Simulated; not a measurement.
## Thickness series of a Hf/GaN/TaC junction

How fast does the current through Hf/GaN/TaC fall with each added layer? The lower electrode is Hf hcp(0001), the upper one TaC rock salt(111); the barrier is GaN zinc blende(111) (whole bilayers). In the first transport cell, after relaxation, the nearest pair of electrode and barrier is Hf–N at 2.49 Å, at a slant, at the lower face and C–Ga at 2.46 Å, at a slant, at the upper one. All share a net of side 3.2 Å, which strains the lower electrode by +0.0 %, the upper one by +1.0 % and the barrier by -0.5 %, against typed lattice constants near PBE's. The first steps treat the bulk electrodes alone.

Method: PBE DFT, plane waves, PAW files, in the first sound run; inputs show where later runs differ.

**1. The structure**

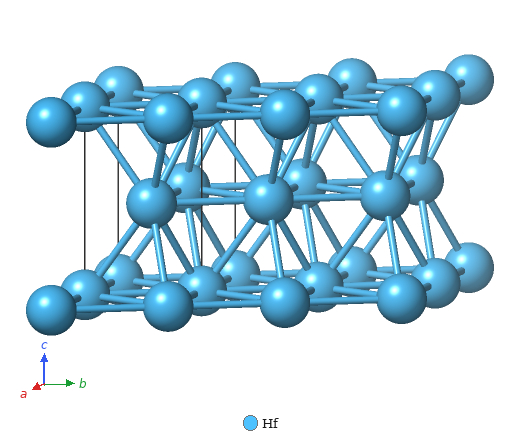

The cell as given, slightly off an axis (hafnium blue). 2×3×1 cells are drawn. Some periodic images of atoms are drawn too.

**2. Layer spacing of the electrode, 2 atoms, electrode Hf hcp(0001)**

The electrode is held to the junction's net and relaxed along the normal; its spacing is used for the ideal lead layers.

input.yaml reads:

```yaml
crystal:
  lattice:
    - [3.2, 0.0, 0.0]
    - [-1.6, 2.7712812921, 0.0]
    - [0.0, 0.0, 5.05]
  atoms:
    - { symbol: Hf, position: [0.0, 0.0, 0.0] }
    - { symbol: Hf, position: [0.3333333333, 0.6666666667, 0.5] }
kpoints:
  mp_grid: { grid: [12, 12, 6] }
scf:
  occupations: { method: fermi_dirac, width: 0.1 }
  max_iter: 150
hamiltonian:
  xc: pbe
relax:
  f_tol: 0.01
  max_steps: 40
  cell: { fix: [a, b, angles] }
```

On the command line:

```
> dft run input.yaml --threads 4 --pin off --max-ram 12288MiB --backend cpu --events-out ev --progress --plain --runs-dir out
```

Numbers of over 12 decimals in the logs are rounded to 6 here.

What it wrote:

```text
Engine: dft, aarch64-unknown-linux-gnu
Pseudopotentials: kind: paw
Pseudopotential: Hf, paw, valence charge 26, recommended cutoff 420 eV (normal), Hf.paw
Functional definition: PBE
  parameter kappa = 0.804
  parameter beta = 0.066725
  exchange = pbe_x(kappa = kappa, mu = beta*pi^2/3)
  correlation = pbe_c(beta = beta)
Crystal: 2 atoms, lattice volume = 44.784 Å³
Basis set: ecut = 420 eV, 881 PW (Γ), exchange–correlation on 48×48×72 points (8 copies of the dense FFT grid, shifted against one another)
Bands: 32, of which v1, the nominal top of the filled ones, is band 26 counted from 1 (25 counted from 0)
Symmetry: 24 space group operations
Space group: P63/mmc (ITA 194), of the structure as read, at distance tolerance 3.6e-5 Å
k-points: 76 of 864
Non-local potential: Hf, projectors of the file, l = 0: 3, l = 1: 2, l = 2: 2, l = 3: 3
PAW form: soft (Blöchl's): semilocal exchange-correlation on the pseudo side does not see the compensation charge
PAW one-centre angular grid: Hf, 590 points (default); XC on 64 Gauss nodes
Initial density: superposition of atomic densities (neutral atoms: chi_scale 0, normalization atom), corrected by the library's trained network
Initial wavefunctions: pseudopotential atomic-orbital guess
Functional: x = pbe(κ = 0.804, μ = 0.219515), c = pbe(β = 0.066725)
SCF iter   1: F=—  HF=-31442.749133 eV  |F-HF|=—  |Δ(HF+E_count)|=         —  Δρ=2.87e-3  dr2=1.78e-3  ethr=1.77e-3  ⟨swp⟩=4.4  Hψ=7972  notcnv=0
preconditioner: auto → Kerker (q_TF=auto, 2.797 Å⁻¹)  [metal: Δε(μ)=0.018 eV  Ē_g=17.571 eV  σ=0.100 eV  W_gap=0.04  n_scr=22 (ndim 8)  ℏωp=38.4 eV  f_vac=0.000  D(μ)=1.67/eV (n_scr^D=22)]
SCF iter   2: F=—  HF=-31442.749448 eV  |F-HF|=—  |Δ(HF+E_count)|=   3.15e-4  Δρ=1.81e-3  dr2=7.81e-4  ethr=3.42e-6  ⟨swp⟩=2.5  Hψ=4708  notcnv=0
SCF iter   3: F=—  HF=-31442.749669 eV  |F-HF|=—  |Δ(HF+E_count)|=   2.21e-4  Δρ=2.84e-4  dr2=3.23e-5  ethr=1.50e-6  ⟨swp⟩=3.0  Hψ=4403  notcnv=0
SCF iter   4: F=—  HF=-31442.749681 eV  |F-HF|=—  |Δ(HF+E_count)|=   1.18e-5  Δρ=1.54e-4  dr2=5.83e-6  ethr=6.21e-8  ⟨swp⟩=2.0  Hψ=4426  notcnv=0
SCF iter   5: F=—  HF=-31442.749679 eV  |F-HF|=—  |Δ(HF+E_count)|=   1.84e-6  Δρ=5.31e-5  dr2=6.90e-7  ethr=1.12e-8  ⟨swp⟩=2.1  Hψ=3829  notcnv=0
SCF iter   6: F=-31442.749679 eV  HF=-31442.749679 eV  |F-HF|=1.10e-8  |Δ(HF+E_count)|=   4.38e-7  Δρ=1.28e-5  dr2=3.77e-8  ethr=1.92e-10  ⟨swp⟩=5.3  Hψ=10578  notcnv=0
SCF 1 converged in 6 iterations: F = -31442.749679 eV  dr2 = 3.77e-8
  greatest PAW one-centre occupation: 0.998 electrons in one spin orbital (limit 2), on the Hf atom at site 1 (counted from 0), in its partial waves of l = 0
relax step   1: F+E_penalty+E_count = -31442.74967924 eV  Δ(F+E_penalty+E_count) = +0.000e0 eV  max|allowed force component| = 9.252e-17 eV/Å  Δτ_max = 0.0000 Å  P = +0.786 GPa  Ω = 44.784 Å³  fix = [a, b, alpha, beta, gamma]  reactions: a +0.630, b +0.630 GPa  (6 SCF iters, dr2 threshold 1.00e-7 eV, accepted)
Crystal: 2 atoms, lattice volume = 45.238 Å³
Initial density: handed on by an earlier stage of this run
Initial wavefunctions: those handed on with the density
iter 1 solved again at ethr=5.20e-8 eV; its pass at ethr=3.10e-3 eV (dr2=2.70e-5 eV) is discarded
SCF iter   1: F=—  HF=-31442.749828 eV  |F-HF|=—  |Δ(HF+E_count)|=         —  Δρ=4.53e-4  dr2=4.17e-5  ethr=5.20e-8  ⟨swp⟩=3.0  Hψ=13024  notcnv=0
preconditioner: auto → Kerker (q_TF=auto, 2.792 Å⁻¹)  [metal: Δε(μ)=0.026 eV  Ē_g=17.573 eV  σ=0.100 eV  W_gap=0.07  n_scr=22 (ndim 8)  ℏωp=38.2 eV  f_vac=0.000  D(μ)=1.68/eV (n_scr^D=22)]
SCF iter   2: F=—  HF=-31442.749853 eV  |F-HF|=—  |Δ(HF+E_count)|=   2.49e-5  Δρ=2.52e-4  dr2=1.63e-5  ethr=5.20e-8  ⟨swp⟩=2.0  Hψ=4368  notcnv=0
SCF iter   3: F=—  HF=-31442.749853 eV  |F-HF|=—  |Δ(HF+E_count)|=   7.51e-8  Δρ=9.55e-5  dr2=3.56e-6  ethr=3.13e-8  ⟨swp⟩=2.0  Hψ=3616  notcnv=0
SCF iter   4: F=—  HF=-31442.749852 eV  |F-HF|=—  |Δ(HF+E_count)|=   1.29e-6  Δρ=4.03e-5  dr2=5.27e-7  ethr=6.84e-9  ⟨swp⟩=2.0  Hψ=4415  notcnv=0
SCF iter   5: F=-31442.749851 eV  HF=-31442.749851 eV  |F-HF|=2.09e-8  |Δ(HF+E_count)|=   2.31e-7  Δρ=6.72e-6  dr2=1.98e-8  ethr=3.85e-10  ⟨swp⟩=4.6  Hψ=9302  notcnv=0
SCF 2 converged in 5 iterations: F = -31442.749851 eV  dr2 = 1.98e-8
relax step   2: F+E_penalty+E_count = -31442.74985133 eV  Δ(F+E_penalty+E_count) = -1.721e-4 eV  max|allowed force component| = 3.024e-16 eV/Å  Δτ_max = 0.0000 Å  P = -0.328 GPa  Ω = 45.238 Å³  energy of the carried Pulay correction = -1.263e-4 eV  fix = [a, b, alpha, beta, gamma]  reactions: a -0.056, b -0.056 GPa  (5 SCF iters, dr2 threshold 2.00e-7 eV, accepted)
Crystal: 2 atoms, lattice volume = 45.037 Å³
iter 1 solved again at ethr=7.84e-9 eV; its pass at ethr=3.10e-3 eV (dr2=4.08e-6 eV) is discarded
SCF iter   1: F=—  HF=-31442.750436 eV  |F-HF|=—  |Δ(HF+E_count)|=         —  Δρ=2.01e-4  dr2=8.14e-6  ethr=7.84e-9  ⟨swp⟩=3.1  Hψ=12939  notcnv=0
preconditioner: auto → Kerker (q_TF=auto, 2.794 Å⁻¹)  [metal: Δε(μ)=0.005 eV  Ē_g=17.571 eV  σ=0.100 eV  W_gap=0.01  n_scr=22 (ndim 8)  ℏωp=38.3 eV  f_vac=0.000  D(μ)=1.68/eV (n_scr^D=22)]
SCF iter   2: F=—  HF=-31442.750464 eV  |F-HF|=—  |Δ(HF+E_count)|=   2.85e-5  Δρ=1.13e-4  dr2=3.21e-6  ethr=7.84e-9  ⟨swp⟩=2.0  Hψ=4403  notcnv=0
SCF iter   3: F=—  HF=-31442.750465 eV  |F-HF|=—  |Δ(HF+E_count)|=   1.00e-7  Δρ=4.41e-5  dr2=7.31e-7  ethr=6.17e-9  ⟨swp⟩=2.0  Hψ=3580  notcnv=0
SCF iter   4: F=-31442.750464 eV  HF=-31442.750464 eV  |F-HF|=7.20e-8  |Δ(HF+E_count)|=   2.14e-7  Δρ=1.82e-5  dr2=1.01e-7  ethr=3.85e-10  ⟨swp⟩=3.3  Hψ=10914  notcnv=0
SCF 3 converged in 4 iterations: F = -31442.750464 eV  dr2 = 1.01e-7
relax step   3: F+E_penalty+E_count = -31442.75046423 eV  Δ(F+E_penalty+E_count) = -6.129e-4 eV  max|allowed force component| = 3.140e-16 eV/Å  Δτ_max = 0.0000 Å  P = +0.157 GPa  Ω = 45.037 Å³  energy of the carried Pulay correction = -7.058e-5 eV  fix = [a, b, alpha, beta, gamma]  reactions: a +0.242, b +0.242 GPa  (4 SCF iters, dr2 threshold 2.00e-7 eV, accepted)
Initial wavefunctions: pseudopotential atomic-orbital guess (no wavefunctions were taken with the density)
iter 1 solved again at ethr=3.30e-9 eV; its pass at ethr=3.10e-3 eV (dr2=1.72e-6 eV) is discarded
SCF iter   1: F=—  HF=-31442.750504 eV  |F-HF|=—  |Δ(HF+E_count)|=         —  Δρ=1.98e-5  dr2=1.04e-7  ethr=3.30e-9  ⟨swp⟩=4.1  Hψ=16651  notcnv=0
preconditioner: auto → Kerker (q_TF=auto, 2.794 Å⁻¹)  [metal: Δε(μ)=0.005 eV  Ē_g=17.574 eV  σ=0.100 eV  W_gap=0.01  n_scr=22 (ndim 8)  ℏωp=38.3 eV  f_vac=0.000  D(μ)=1.68/eV (n_scr^D=22)]
SCF iter   2: F=—  HF=-31442.750534 eV  |F-HF|=—  |Δ(HF+E_count)|=   2.99e-5  Δρ=1.29e-5  dr2=5.53e-8  ethr=1.99e-10  ⟨swp⟩=2.1  Hψ=3772  notcnv=0
SCF iter   3: F=—  HF=-31442.750534 eV  |F-HF|=—  |Δ(HF+E_count)|=   9.21e-9  Δρ=4.68e-6  dr2=9.92e-9  ethr=1.06e-10  ⟨swp⟩=2.0  Hψ=4414  notcnv=0
SCF iter   4: F=—  HF=-31442.750534 eV  |F-HF|=—  |Δ(HF+E_count)|=   1.68e-9  Δρ=1.97e-6  dr2=1.82e-9  ethr=1.91e-11  ⟨swp⟩=2.0  Hψ=4404  notcnv=0
SCF iter   5: F=—  HF=-31442.750534 eV  |F-HF|=—  |Δ(HF+E_count)|=  3.67e-10  Δρ=4.01e-7  dr2=1.03e-10  ethr=3.51e-12  ⟨swp⟩=2.1  Hψ=3846  notcnv=0
SCF iter   6: F=-31442.750534 eV  HF=-31442.750534 eV  |F-HF|=7.28e-12  |Δ(HF+E_count)|=  1.46e-11  Δρ=1.01e-7  dr2=5.14e-12  ethr=1.00e-12  ⟨swp⟩=6.6  Hψ=12253  notcnv=0
SCF 4 converged in 6 iterations: F = -31442.750534 eV  dr2 = 5.14e-12
relax step   4: F+E_penalty+E_count = -31442.75053402 eV  Δ(F+E_penalty+E_count) = -6.979e-5 eV  max|allowed force component| = 3.140e-16 eV/Å  Δτ_max = 0.0000 Å  P = +0.158 GPa  Ω = 45.037 Å³  fix = [a, b, alpha, beta, gamma]  reactions: a +0.242, b +0.242 GPa  stress off target by 1.15e-2 GPa on what of the cell is left free  SCF on the basis re-selected at this cell (its energy is not comparable with the rows above)  (6 SCF iters)
basis re-selected at this cell: Δ(F+E_penalty+E_count) = -6.979e-5 eV, ΔP = +0.000 GPa vs the last step (what re-selecting the basis moved, of the pressure what is left beyond the Pulay correction that the steps carried, after the strain that the cell walked since its last selection, with what the two solves' SCF thresholds leave and, on support functions, any second-order correction that the steps lacked; it is no m [...]
SCF converged after 6 iterations
Free energy (F): -31442.750534 eV
Harris-Foulkes:  -31442.750534 eV  (|F-HF|=7.28e-12)
Internal energy: -31442.693174 eV  (E = F + TS)
E sigma→0 (E₀):  -31442.721854 eV
Entropy (-TS):   -0.057360 eV (-28.680 meV/atom)
Fermi energy:    19.748150 eV
--- Per-component energies (eV) ---
  E_band       = 64.522439
  E_kinetic    = 848.030164
  E_local      = -10177.103740  (includes V_loc(G=0)·N_el)
  E_nonlocal   = -2488.740520
  E_hartree    = 4785.324375
  E_xc         = -600.155202
  E_vxc        = -532.288774  (∫ρ·V_xc dr)
  E_paw        = -13855.542148  (= ΣΔE_a)
  E_vpaw       = 2843.976459  (= ΣTr[D̂ρ^β])
  E_aug_tail   = -0.000002  (compensation charges beyond the density's cutoff)
  E_ewald      = -9954.506100
  E_smearing   = -0.057360  (= −TS)
  E_closure    = -0.000000  (closes the sum)
  Σ components = -31442.750534   (vs F -31442.750534, Δ=0.00e0)
--- Forces (eV/Å), atoms counted from 1 ---
  atom   1  Hf     0.00000000     0.00000000    -0.00000000
  atom   2  Hf     0.00000000    -0.00000000     0.00000000
  max |Σ_I F_I| component: 5.55e-17 eV/Å
--- Stress (GPa, compression-positive) ---
        0.242499       0.000000       0.000000
        0.000000       0.242499       0.000000
        0.000000       0.000000      -0.011534
  P = ⅓ Tr σ = 0.1578 GPa (1.578 kbar)
--- Relaxed structure (3 steps of the walk, 3 accepted, 1 SCFs on fresh bases) ---
  F+E_penalty+E_count = -31442.75053402 eV   max|allowed force component| = 3.140e-16 eV/Å   (the final SCF, on the basis selected at the relaxed cell)
  cell:  # Å, volume = 45.0373 Å³
    - [3.200000, 0, 0]
    - [-1.600000, 2.771281, 0]
    - [0, 0, 5.078579]
  atoms:
    - { symbol: Hf, position: [9.251858539620026e-18, -5.0885221963063406e-17, 0] }
    - { symbol: Hf, position: [0.333333, 0.666667, 0.500000] }
```

Wall time 5.5 s (4 threads of Arm Neoverse V1, shared host); peak memory 0.41 GiB; 19 s of CPU time.

The steps of the relaxation:

```csv
step,energy less that of the first step (eV),largest force component (eV/Å),pressure (GPa),volume (Å³)
1,0.0000,0.0000,0.79,44.78
2,-0.0002,0.0000,-0.33,45.24
3,-0.0008,0.0000,0.16,45.04
4*,-0.0009,0.0000,0.16,45.04
```

Relaxation steps marked * repeat the geometry before them on a plane-wave basis chosen anew for their cell, so energy and pressure can jump there.

The run keeps the 24 symmetry operations that it works with, so distortions that break them were not tested.

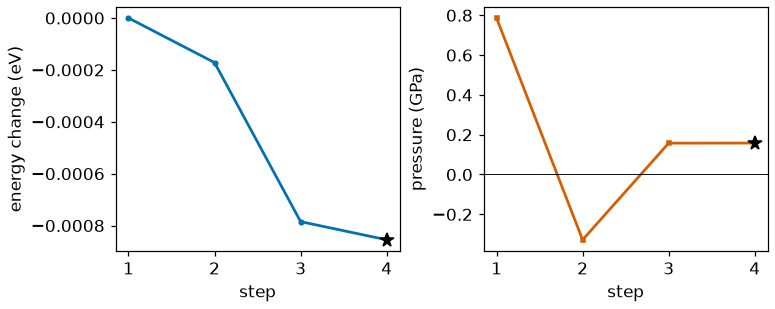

Energy and pressure along the relaxation. Stars mark steps on a basis chosen anew.

```csv
"conventional cell, symmetrised",before,after,change
a (Å),3.200,3.200,-0.0 %
b (Å),3.200,3.200,-0.0 %
c (Å),5.050,5.079,+0.6 %
volume (Å³/atom),22.39,22.52,+0.6 %
```

Final coordinates:

```cif
data_structure
_symmetry_space_group_name_H-M 'P 1'
_symmetry_Int_Tables_number 1
_cell_length_a 3.2000
_cell_length_b 3.2000
_cell_length_c 5.0786
_cell_angle_alpha 90.000
_cell_angle_beta 90.000
_cell_angle_gamma 120.000
_cell_volume 45.04
loop_
_atom_site_label
_atom_site_type_symbol
_atom_site_fract_x
_atom_site_fract_y
_atom_site_fract_z
_atom_site_occupancy
Hf1 Hf 0.00000 0.00000 0.00000 1
Hf2 Hf 0.33333 0.66667 0.50000 1
```

Numbers from this step:

```yaml
free_energy: -31442.7505 eV
fermi_energy: 19.75 eV
pressure: 0.1578 GPa
```

The cell grew by 0.6 % in volume.

**3. The strained electrode, 6 atoms, electrode TaC rock salt(111)**

System of this step: TaC. Symmetry: R-3m, No. 166, trigonal system. The conventional cell has a = 3.200 Å, b = 3.200 Å, c = 7.704 Å, α = 90.00°, β = 90.00°, γ = 120.00°. Nearest to Ta lie 6 C at 2.25 Å. Nearest to C lie 6 Ta at 2.25 Å. Farther neighbours are not listed.

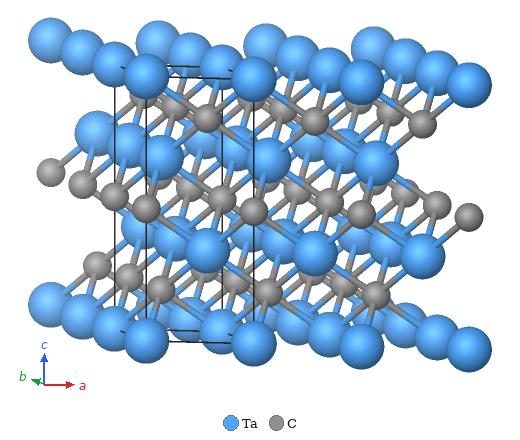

The cell of this step (tantalum blue, carbon grey). Bonds to atoms that aren't drawn are left out. 3×3×1 cells are drawn. Some periodic images of atoms are drawn too.

The electrode is held to the junction's net and relaxed along the normal; its spacing is used for the ideal lead layers.

input.yaml, the sections that differ from step 2:

```yaml
crystal:
  lattice:
    - [3.2, 0.0, 0.0]
    - [-1.6, 2.7712812921, 0.0]
    - [0.0, 0.0, 7.7044419266]
  atoms:
    - { symbol: Ta, position: [0.0, 0.0, 0.0] }
    - { symbol: C, position: [0.3333333333, 0.6666666667, 0.1666666667] }
    - { symbol: Ta, position: [0.6666666667, 0.3333333333, 0.3333333333] }
    - { symbol: C, position: [0.0, 0.0, 0.5] }
    - { symbol: Ta, position: [0.3333333333, 0.6666666667, 0.6666666667] }
    - { symbol: C, position: [0.6666666667, 0.3333333333, 0.8333333333] }
kpoints:
  mp_grid: { grid: [12, 12, 4] }
# scf, hamiltonian, relax: as in step 2
```

What it wrote:

```text
[...]
Crystal: 6 atoms, lattice volume = 68.324 Å³
Basis set: ecut = 420 eV, 1345 PW (Γ), exchange–correlation on 48×48×108 points (8 copies of the dense FFT grid, shifted against one another)
Bands: 32, of which v1, the nominal top of the filled ones, is band 26 counted from 1 (25 counted from 0)
Symmetry: 36 space group operations
[...]
k-points: 69 of 576
[...]
SCF iter   1: F=—  HF=-30553.162488 eV  |F-HF|=—  |Δ(HF+E_count)|=         —  Δρ=2.14e-3  dr2=2.95e-3  ethr=1.77e-3  ⟨swp⟩=5.2  Hψ=9001  notcnv=0
[...]
SCF iter   6: F=-30553.162125 eV  HF=-30553.162125 eV  |F-HF|=4.07e-9  |Δ(HF+E_count)|=   4.79e-9  Δρ=4.13e-6  dr2=7.40e-9  ethr=1.88e-10  ⟨swp⟩=2.4  Hψ=6910  notcnv=0
SCF 1 converged in 6 iterations: F = -30553.162125 eV  dr2 = 7.40e-9
[...]
relax step   1: F+E_penalty+E_count = -30553.16212521 eV  Δ(F+E_penalty+E_count) = +0.000e0 eV  max|allowed force component| = 2.982e-26 eV/Å  Δτ_max = 0.0000 Å  P = -4.958 GPa  Ω = 68.324 Å³  fix = [a, b, alpha, beta, gamma]  reactions: a -6.978, b -6.978 GPa  (6 SCF iters, dr2 threshold 1.00e-7 eV, accepted)
Crystal: 6 atoms, lattice volume = 68.070 Å³
[...]
SCF iter   4: F=-30553.162406 eV  HF=-30553.162406 eV  |F-HF|=3.01e-9  |Δ(HF+E_count)|=   9.47e-7  Δρ=1.12e-5  dr2=6.37e-8  ethr=1.18e-9  ⟨swp⟩=4.9  Hψ=8078  notcnv=0
SCF 2 converged in 4 iterations: F = -30553.162406 eV  dr2 = 6.37e-8
relax step   2: F+E_penalty+E_count = -30553.16240577 eV  Δ(F+E_penalty+E_count) = -2.806e-4 eV  max|allowed force component| = 3.996e-26 eV/Å  Δτ_max = 0.0000 Å  P = -3.807 GPa  Ω = 68.070 Å³  energy of the carried Pulay correction = +4.557e-4 eV  fix = [a, b, alpha, beta, gamma]  (4 SCF iters, dr2 threshold 6.00e-7 eV, rejected (line search))
Crystal: 6 atoms, lattice volume = 68.211 Å³
[...]
SCF iter   6: F=-30553.162652 eV  HF=-30553.162652 eV  |F-HF|=1.09e-11  |Δ(HF+E_count)|=  1.82e-11  Δρ=2.21e-7  dr2=2.75e-11  ethr=1.00e-12  ⟨swp⟩=5.0  Hψ=7856  notcnv=0
SCF 3 converged in 6 iterations: F = -30553.162652 eV  dr2 = 2.75e-11
relax step   3: F+E_penalty+E_count = -30553.16265223 eV  Δ(F+E_penalty+E_count) = -5.270e-4 eV  max|allowed force component| = 4.570e-27 eV/Å  Δτ_max = 0.0000 Å  P = -4.449 GPa  Ω = 68.211 Å³  energy of the carried Pulay correction = +2.026e-4 eV  fix = [a, b, alpha, beta, gamma]  reactions: a -6.671, b -6.671 GPa  (6 SCF iters, accepted)
[...]
SCF iter   4: F=-30553.162403 eV  HF=-30553.162403 eV  |F-HF|=2.91e-11  |Δ(HF+E_count)|=  1.49e-10  Δρ=9.93e-8  dr2=3.68e-12  ethr=1.00e-12  ⟨swp⟩=4.0  Hψ=6997  notcnv=0
SCF 4 converged in 4 iterations: F = -30553.162403 eV  dr2 = 3.68e-12
relax step   4: F+E_penalty+E_count = -30553.16240273 eV  Δ(F+E_penalty+E_count) = +2.495e-4 eV  max|allowed force component| = 3.507e-27 eV/Å  Δτ_max = 0.0000 Å  P = -4.452 GPa  Ω = 68.211 Å³  fix = [a, b, alpha, beta, gamma]  reactions: a -6.673, b -6.673 GPa  stress off target by 1.18e-2 GPa on what of the cell is left free  SCF on the basis re-selected at this cell (its energy is not comparable with the rows above)  (4 SCF iters)
basis re-selected at this cell: Δ(F+E_penalty+E_count) = +2.495e-4 eV, ΔP = -0.004 GPa vs the last step (what re-selecting the basis moved, of the pressure what is left beyond the Pulay correction that the steps carried, after the strain that the cell walked since its last selection, with what the two solves' SCF thresholds leave and, on support functions, any second-order correction that the steps lacked; it is no m [...]
SCF converged after 4 iterations
Free energy (F): -30553.162403 eV
[...]
Internal energy: -30553.103666 eV  (E = F + TS)
E sigma→0 (E₀):  -30553.133034 eV
Entropy (-TS):   -0.058737 eV (-9.790 meV/atom)
Fermi energy:    19.422794 eV
[...]
--- Stress (GPa, compression-positive) ---
       -6.672620      -0.000000       0.000000
        0.000000      -6.672620      -0.000000
        0.000000      -0.000000      -0.011800
  P = ⅓ Tr σ = -4.4523 GPa (-44.523 kbar)
--- Relaxed structure (3 steps of the walk, 2 accepted, 1 SCFs on fresh bases) ---
[...]
cell:  # Å, volume = 68.2110 Å³
    - [3.200000, 0, 0]
    - [-1.600000, 2.771281, 0]
    - [0, 0, 7.691726]
  atoms:
    - { symbol: Ta, position: [0, 0, 0] }
    - { symbol: C, position: [0.333333, 0.666667, 0.166667] }
    - { symbol: Ta, position: [0.666667, 0.333333, 0.333333] }
    - { symbol: C, position: [0, 0, 0.5] }
    - { symbol: Ta, position: [0.333333, 0.666667, 0.666667] }
    - { symbol: C, position: [0.666667, 0.333333, 0.833333] }
```

It took 6.7 s on 4 threads; peak memory 0.45 GiB; 25 s of CPU time.

Relaxation path:

```csv
step,energy less that of the first step (eV),largest force component (eV/Å),pressure (GPa),volume (Å³)
1,0.0000,0.0000,-4.96,68.32
2,-0.0003,0.0000,-3.81,68.07
3,-0.0005,0.0000,-4.45,68.21
4*,-0.0003,0.0000,-4.45,68.21
```

Relaxation steps marked * repeat the geometry before them on a plane-wave basis chosen anew for their cell, so energy and pressure can jump there. Relaxation step 2 was tried and not accepted.

Forces are held to the 36 operations that the run works with; a distortion that breaks them can't arise in this run.

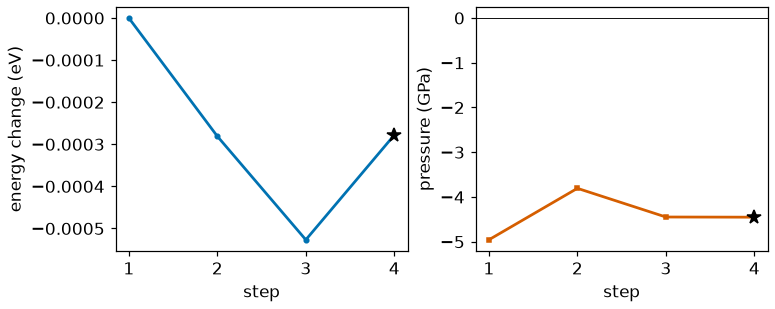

Energy and pressure along the relaxation. Stars mark steps on a basis chosen anew.

```csv
"conventional cell, symmetrised",before,after,change
a (Å),3.200,3.200,-0.0 %
b (Å),3.200,3.200,-0.0 %
c (Å),7.704,7.692,-0.2 %
volume (Å³/atom),11.39,11.37,-0.2 %
```

The relaxed structure:

```xyz
6
Lattice="3.2000 0.0000 0.0000 -1.6000 2.7713 0.0000 0.0000 0.0000 7.6917" Properties=species:S:1:pos:R:3 pbc="T T T"
Ta    0.0000    0.0000    0.0000
C     0.0000    1.8475    1.2820
Ta    1.6000    0.9238    2.5639
C     0.0000    0.0000    3.8459
Ta    0.0000    1.8475    5.1278
C     1.6000    0.9238    6.4098
```

This step gave:

* free energy: -30553.1624 eV
* Fermi energy: 19.42 eV
* pressure: -4.452 GPa

[end of part 1 of 7]

[Logs are printed without paths, hosts, clocks, repeated set-up lines and the standing remarks that a program may print on its own settings, such as how far it seeks lower states.]

[Hosts, paths, dates, database ids (printed as entryN), source tags and the programs' standing remarks are cut or masked in the printed files.]
